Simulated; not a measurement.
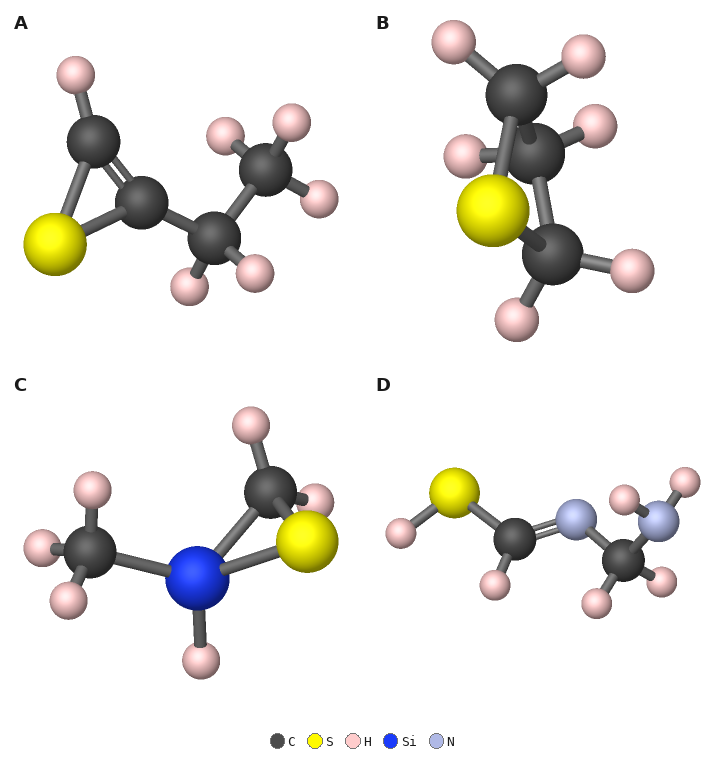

```sh
dft run in.yaml --threads 4 --pin off --events-out ev --progress --plain --max-ram 10444MiB
```

```yaml
crystal:
  periodic: [false, false, false]
  atoms:
    - {symbol: C, position_ang: [-0.903761, 0.429964, 1.048247]}
    - {symbol: C, position_ang: [-0.018557, 0.813373, -0.128310]}
    - {symbol: C, position_ang: [0.649374, -0.337918, -0.733340]}
    - {symbol: C, position_ang: [0.924896, -1.578956, -0.832519]}
    - {symbol: S, position_ang: [1.816190, -0.634142, -2.126876]}
    - {symbol: H, position_ang: [-1.381970, 1.315843, 1.469383]}
    - {symbol: H, position_ang: [-0.320116, -0.048177, 1.837068]}
    - {symbol: H, position_ang: [-1.687355, -0.263807, 0.738150]}
    - {symbol: H, position_ang: [-0.597619, 1.317602, -0.910667]}
    - {symbol: H, position_ang: [0.752962, 1.530641, 0.174892]}
    - {symbol: H, position_ang: [0.831256, -2.601225, -0.515329]}
basis:
  gaussian: {orbitals: def2-TZVPP}
hamiltonian: {xc: {name: B2PLYP}}
```

**Which panel shows the molecule in this file?**

A. The file holds C4H6S, `CCC1=CS1`.

Cost: 4 timed runs behind this (inputs of 10 to 11 atoms) took 4.4 to 20 s of wall time each, on 2 to 4 threads of Arm Neoverse V1 or Arm Neoverse V2. The hosts were shared with other jobs. The program was a development build.
